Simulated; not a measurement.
# Structure: 1T-CaBr₂ 3 layers

1T-CaBr₂ 3 layers; a = 4.213 Å in the plane. This is the relaxed structure, by PBE with D3(BJ) dispersion.

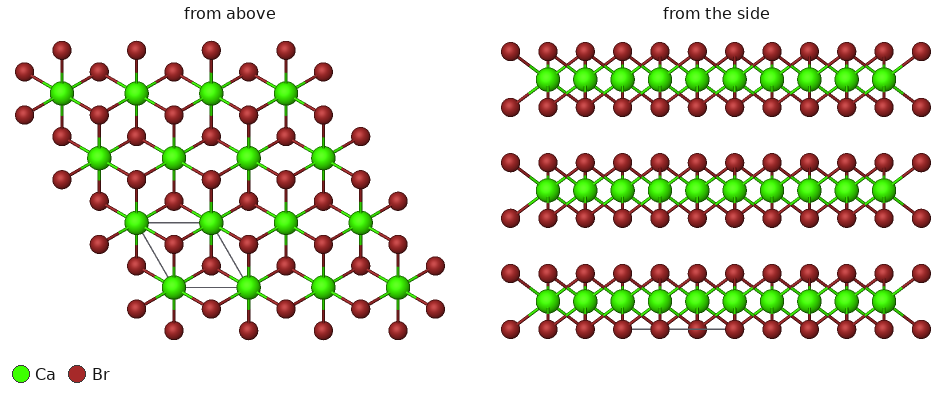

Three layers lie on one another. The gap between them, from the highest nuclei of one to the lowest of the next, measures 3.11 Å, and no bonds cross it. The closest atoms on its two sides are 3.95 Å apart. Around each Ca lie six Br, at the corners of an octahedron, 2.89–2.90 Å away. Seen from above, the upper and lower neighbours of Ca show at different places, turned by about 60°, which tells the octahedron from a prism.

The run (cell relaxation, PBE-D3(BJ), CaBr2, 9 atoms, k-mesh 12×12×1, cutoff 420 eV) took 93 s on 4 threads of Intel Xeon Platinum 8488C (Sapphire Rapids), shared host.
